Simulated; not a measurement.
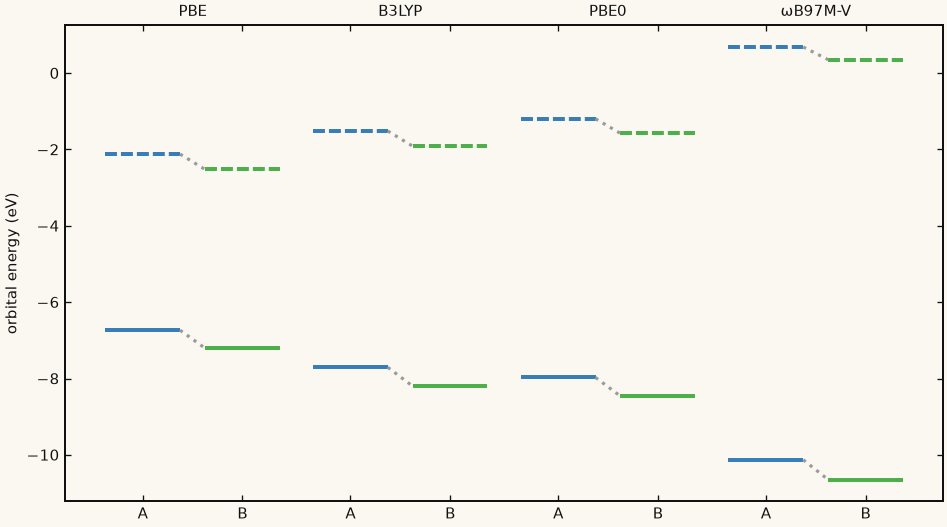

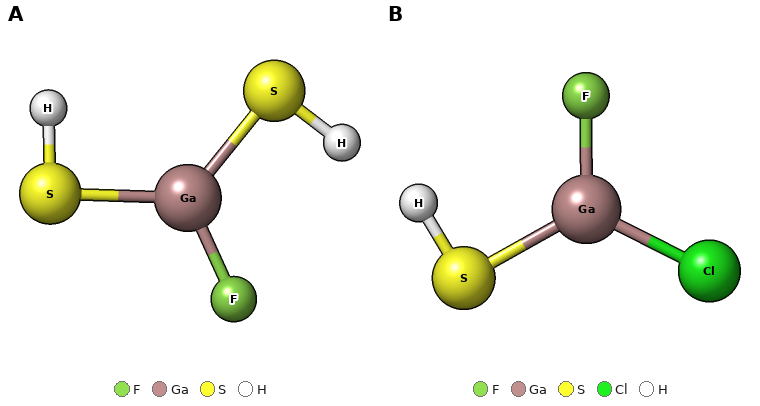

One change: A, GaH₂S₂F (SMILES [F][Ga]([SH])[SH]), becomes B, GaHSClF (SMILES [F][Ga]([SH])[Cl]). SH on Ga is replaced by Cl. HOMO (solid) and LUMO (dashed) computed in def2-TZVPP at PBE0-D4/def2-TZVP geometries, both minima by their frequencies, gas phase. Empty levels above zero depend strongly on the basis.

Q: What does the change do to HOMO and LUMO?

A: PBE: the HOMO falls by 0.47 eV, the LUMO falls by 0.40 eV, and the separation goes from 4.61 to 4.68 eV. B3LYP: the HOMO falls by 0.50 eV, the LUMO falls by 0.40 eV, and the separation goes from 6.19 to 6.29 eV. PBE0: the HOMO falls by 0.49 eV, the LUMO falls by 0.38 eV, and the separation goes from 6.78 to 6.88 eV. ωB97M-V: the HOMO falls by 0.52 eV, the LUMO falls by 0.33 eV, and the separation goes from 10.81 to 11.00 eV.

Q: Do the functionals agree on the effect?

A: They agree on the direction for both levels; the HOMO shift lies between −0.52 and −0.47 eV and the LUMO shift between −0.40 and −0.33 eV, while the separations themselves differ by up to 6.3 eV between functionals.
